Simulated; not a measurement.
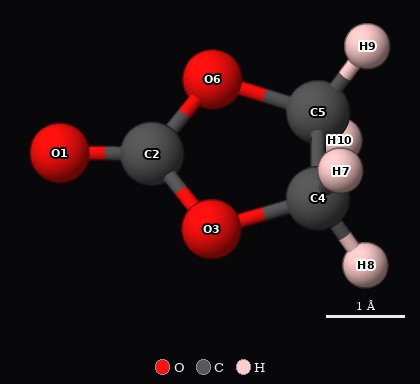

Figure 1. The structure (ball-and-stick view, seen at a tilt; atoms are numbered from 1 in the order of the input). Bond lengths as drawn: C–C 1.52 Å, C–H 1.09 Å and C–O 1.18 to 1.42 Å.

**Single-point calculation, with input and output: C3H4O3**

C3H4O3, SMILES O=C1OCCO1, computed with B2PLYP/cc-pVDZ, RKS.

The geometry comes from this level: PBE0-D4/def2-TZVP.

## Input
```yaml
crystal:
  periodic: [false, false, false]
  atoms:
    - {symbol: O, position_ang: [-1.451010, -0.478810, 2.201590]}
    - {symbol: C, position_ang: [-0.809830, -0.267220, 1.228740]}
    - {symbol: O, position_ang: [-0.841800, -1.015900, 0.106160]}
    - {symbol: C, position_ang: [0.176270, -0.580640, -0.784680]}
    - {symbol: C, position_ang: [0.512830, 0.808030, -0.260860]}
    - {symbol: O, position_ang: [0.057210, 0.757030, 1.084260]}
    - {symbol: H, position_ang: [1.022300, -1.270050, -0.720380]}
    - {symbol: H, position_ang: [-0.217340, -0.580450, -1.800170]}
    - {symbol: H, position_ang: [1.579100, 1.029830, -0.266000]}
    - {symbol: H, position_ang: [-0.027740, 1.598220, -0.788650]}
basis:
  gaussian:
    orbitals: cc-pVDZ
total_charge: 0
hamiltonian:
  xc: {name: B2PLYP}
correlation:
  frozen_orbitals: {C: 1, H: 0, O: 1}
accuracy: high
output: {orbitals: {seedname: orbitals}}
```

Hardware: 1 thread of Arm Neoverse V1, 24 GiB of memory available, shared host.

Run as:
```bash
dft run molecule.yaml --threads 1 --pin off --max-ram 3480MiB --events-out events.jsonl --progress --plain --runs-dir runs
```

## The program's output
```
Functional definition: B2PLYP
  name "B2PLYP"
  parameter a = 0.53
  parameter c = 0.27
  exchange = (1 - a)*b88_x + a*exact_x
  correlation = (1 - c)*lyp_c + c*(mp2_os + mp2_ss)
2470 factors; integrals over basis functions are off by at most 3.3e-9 eV
mean field evaluation 1: about -9295.8431 eV, gradient 4.9e1 eV
mean field evaluation 2: about -9296.5028 eV, gradient 4.9e1 eV
mean field evaluation 4: about -9300.6798 eV, gradient 7.8e0 eV
mean field evaluation 8: about -9300.8134 eV, gradient 5.9e-1 eV
mean field evaluation 16: about -9300.8143 eV, gradient 7.3e-5 eV
mean field -9300.81433162 eV, -341.7986223685 hartree, gradient 9.7e-8 eV, S^2 0.000000; 0 other end points of the search recorded, 0 dependent functions left out
6 core orbitals not correlated: weight in the atoms' cores, before any rotation towards them, 1.000 or more for the frozen orbitals, at most 0.000 for the correlated occupied ones
reference -9300.81435371 eV, -341.7986231803 hartree; 17, 17 occupied and 81, 81 virtual orbitals, 2470 factors
second order -31.12803706 eV of doubles, -0.00000000 eV of singles
Total energy: -9309.21892371 eV, -342.1074854312 hartree
```

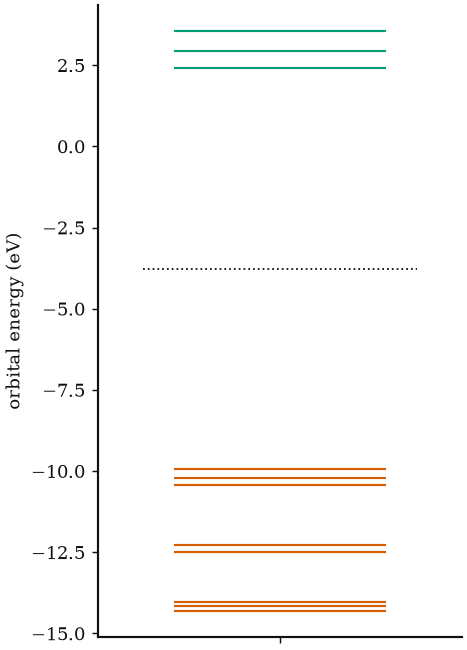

Figure 2. Orbital energies near the frontier; the dotted line parts filled from empty levels, and levels within 0.02 eV of each other stand side by side. Highest filled −9.95 eV, lowest empty 2.42 eV, 12.37 eV apart.

## Summary

- outcome: converged
- total energy: −342.107485 hartree
- SCF energy: −341.798623 hartree
- basis functions: 104
- SCF solution under orbital rotations: stable
- HOMO: −9.95 eV
- LUMO: 2.42 eV
- wall time: 17 s
- peak memory: 0.39 GiB
